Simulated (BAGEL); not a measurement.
# SClO2F (sulfuryl chloride fluoride) at PBE0/def2-SVP (density fitting with qzvpp-jkfit)

What is the energy change on altering one bond length of SClO2F (sulfuryl chloride fluoride) at PBE0/def2-SVP (density fitting with qzvpp-jkfit)? 

The results are computed with BAGEL 1.2.2.

2 further runs of the same task are left out: 1 that didn't finish, 1 set aside as unsound or not needed.

### 1 Starting point

SClO2F has 5 atoms, charge 0, and is taken as a singlet. As SMILES, `O=S(=O)(F)Cl`. The coordinates come from a GFN2-xTB relaxation.

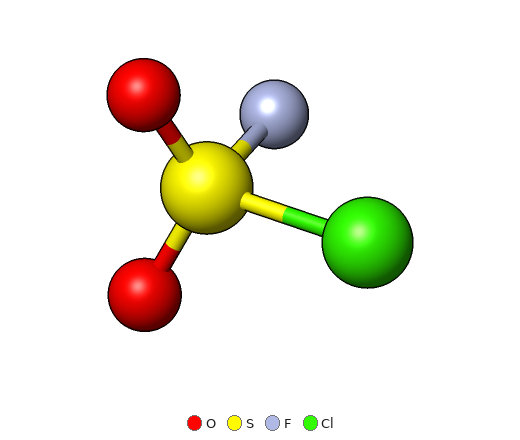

The structure, seen from a chosen angle (oxygen red, sulfur yellow, fluorine light blue, chlorine green).

### 2 A single-point energy at PBE0/def2-SVP (density fitting with qzvpp-jkfit)

Input file input.json:

```json
{ "bagel": [

{
  "title": "molecule",
  "basis": "svp",
  "df_basis": "qzvpp-jkfit",
  "angstrom": true,
  "geometry": [
    { "atom": "O", "xyz": [      -0.106320,      -0.174430,       1.511240 ] },
    { "atom": "S", "xyz": [       0.117000,      -0.138330,       0.120060 ] },
    { "atom": "O", "xyz": [       1.169750,      -0.836360,      -0.505500 ] },
    { "atom": "F", "xyz": [      -1.260200,      -0.622100,      -0.592560 ] },
    { "atom": "Cl", "xyz": [       0.079760,       1.771230,      -0.533250 ] }
  ]
},

{ "title": "ks", "xc_func": "pbe0", "charge": 0 },

{ "title": "print", "file": "orbitals.molden", "orbitals": true }

]}
```

Started as:

```sh
$ BAGEL_NUM_THREADS=1 BAGEL input.json > input.out
```

Standard output:

```text
* using 1 threads per process

  ===============================================================
  ===============================================================

  *** Geometry ***

  { "atom" : "O", "xyz" : [     -0.200916,     -0.329625,      2.855830 ] },
  { "atom" : "S", "xyz" : [      0.221098,     -0.261406,      0.226881 ] },
  { "atom" : "O", "xyz" : [      2.210507,     -1.580491,     -0.955257 ] },
  { "atom" : "F", "xyz" : [     -2.381433,     -1.175599,     -1.119776 ] },
  { "atom" : "Cl", "xyz" : [      0.150725,      3.347140,     -1.007696 ] },

  Number of auxiliary basis functions:      487

  Since a DF basis is specified, we compute 2- and 3-index integrals:
    o Being stored without compression. Storage requirement is 0.024 GB

  Number of basis functions:       78
  Number of electrons      :       58

    * METHOD: MOLECULE                             0.21

  *** Kohn-Sham DFT ***

    * Removing 9542 points whose weight is below 1.00e-10
    * Grid points: 64988

  === Nuclear Repulsion ===
   339.6406195015

       - DIIS with orbital gradients will be used.

  === KS iteration (pbe0 / svp) ===
      0      -1059.85698859          0.16496131           0.26
      1      -1078.52141240          0.19932367           0.25
      2      -1068.00736772          0.17263686           0.25
      3      -1100.61034638          0.10307072           0.24
      4      -1106.49194685          0.04893309           0.24
      5      -1106.92401408          0.03679015           0.24
      6      -1107.50716648          0.01331458           0.24
      7      -1107.58512361          0.00385369           0.25
      8      -1107.58993592          0.00244435           0.25
      9      -1107.59420971          0.00043345           0.24
     10      -1107.59434095          0.00005380           0.25
     11      -1107.59434241          0.00001691           0.24
     12      -1107.59434249          0.00000949           0.24
     13      -1107.59434252          0.00000487           0.24
     14      -1107.59434253          0.00000152           0.24
     15      -1107.59434253          0.00000045           0.24
     16      -1107.59434253          0.00000009           0.23
     17      -1107.59434253          0.00000006           0.24
     18      -1107.59434253          0.00000002           0.25
     19      -1107.59434253          0.00000001           0.24
    * SCF iteration converged.

    * Permanent dipole moment:
           (    0.096837,    -0.513991,     0.229051) a.u.

    * METHOD: KS                                   5.11

    * METHOD: PRINT                                0.02

  ===============================================================
```

Wall time 5.7 s (1 thread of Arm Neoverse V1, shared host); peak memory 0.29 GiB.

### 3 The distorted shape at the same level

Input file job.json:

```json
{ "bagel": [

{
  "title": "molecule",
  "basis": "svp",
  "df_basis": "qzvpp-jkfit",
  "angstrom": true,
  "geometry": [
    { "atom": "O", "xyz": [       0.582248,       0.067444,       1.867533 ] },
    { "atom": "S", "xyz": [       0.805568,       0.103544,       0.476353 ] },
    { "atom": "O", "xyz": [       1.858318,      -0.594486,      -0.149207 ] },
    { "atom": "F", "xyz": [      -1.260200,      -0.622100,      -0.592560 ] },
    { "atom": "Cl", "xyz": [       0.768328,       2.013104,      -0.176957 ] }
  ]
},

{ "title": "ks", "xc_func": "pbe0" },

{ "title": "print", "file": "orbitals.molden", "orbitals": true }

]}
```

Started as:

```sh
$ BAGEL_NUM_THREADS=1 BAGEL job.json > job.out
```

Standard output:

```text
* using 1 threads per process

  ===============================================================
  ===============================================================

  *** Geometry ***

  { "atom" : "O", "xyz" : [      1.100289,      0.127451,      3.529126 ] },
  { "atom" : "S", "xyz" : [      1.522303,      0.195670,      0.900177 ] },
  { "atom" : "O", "xyz" : [      3.511712,     -1.123416,     -0.281960 ] },
  { "atom" : "F", "xyz" : [     -2.381433,     -1.175599,     -1.119776 ] },
  { "atom" : "Cl", "xyz" : [      1.451929,      3.804215,     -0.334400 ] },

  Number of auxiliary basis functions:      487

  Since a DF basis is specified, we compute 2- and 3-index integrals:
    o Being stored without compression. Storage requirement is 0.024 GB

  Number of basis functions:       78
  Number of electrons      :       58

    * METHOD: MOLECULE                             0.21

  *** Kohn-Sham DFT ***

    * Removing 8711 points whose weight is below 1.00e-10
    * Grid points: 65819

  === Nuclear Repulsion ===
   311.6238537053

       - DIIS with orbital gradients will be used.

  === KS iteration (pbe0 / svp) ===
      0      -1041.27904940          0.15662255           0.27
      1       -895.35804685          0.27740706           0.25
      2      -1051.04330147          0.16507235           0.25
      3      -1083.99916657          0.13852687           0.25
      4      -1098.61329907          0.10490644           0.25
      5      -1106.09342442          0.04714851           0.25
      6      -1106.23542456          0.04678613           0.25
      7      -1106.89246575          0.03098037           0.25
      8      -1095.14489944          0.06782817           0.26
      9      -1106.98400341          0.02419254           0.26
     10      -1107.23187161          0.01846385           0.26
     11      -1107.28710431          0.01401547           0.26
     12      -1107.39737871          0.01059337           0.26
     13      -1107.41777566          0.00872124           0.26
     14      -1107.46716436          0.00484563           0.26
     15      -1107.47912800          0.00182401           0.25
     16      -1107.48105940          0.00025158           0.25
     17      -1107.48108984          0.00011360           0.25
     18      -1107.48109615          0.00005323           0.25
     19      -1107.48109772          0.00001752           0.26
     20      -1107.48109768          0.00001927           0.25
     21      -1107.48109787          0.00000564           0.25
     22      -1107.48109789          0.00000073           0.25
     23      -1107.48109789          0.00000127           0.26
     24      -1107.48109789          0.00000027           0.26
     25      -1107.48109789          0.00000028           0.25
     26      -1107.48109789          0.00000012           0.25
     27      -1107.48109789          0.00000010           0.25
     28      -1107.48109789          0.00000004           0.24
     29      -1107.48109789          0.00000003           0.25
     30      -1107.48109789          0.00000004           0.25
     31      -1107.48109789          0.00000001           0.25
     32      -1107.48109789          0.00000001           0.24
    * SCF iteration converged.

    * Permanent dipole moment:
           (   -0.925723,    -0.999419,    -0.258106) a.u.

    * METHOD: KS                                   8.64

    * METHOD: PRINT                                0.02

  ===============================================================
```

Run time: 9 s. Hardware: 1 thread of Arm Neoverse V1, shared host; peak memory 0.29 GiB.

### 4 Summary of results

Level: PBE0/def2-SVP (density fitting with qzvpp-jkfit).

| quantity | value |
| --- | --- |
| first shape: total energy | -1107.59434 Eh |
| first shape: dipole moment | 1.45 D |
| first shape: HOMO energy | -10.04 eV |
| first shape: LUMO energy | -2.33 eV |
| first shape: HOMO–LUMO gap | 7.71 eV |
| distorted shape: total energy | -1107.48110 Eh |
| distorted shape: dipole moment | 3.52 D |
| distorted shape: HOMO energy | -9.55 eV |
| distorted shape: LUMO energy | -5.68 eV |
| distorted shape: HOMO–LUMO gap | 3.87 eV |
| energy change with the S2–F4 bond stretched from 1.624 to 2.436 Å | 3.082 eV |

One bond (distorted shape) is far stretched, which a spin-restricted single reference describes badly; a broken-symmetry solution may lie lower. With the S2–F4 bond stretched from 1.624 to 2.436 Å the energy rises by 3.08 eV (297 kJ/mol). The first shape isn't relaxed at this level, so the change isn't measured from a minimum. A restricted reference can't describe the breaking bond well at this length.
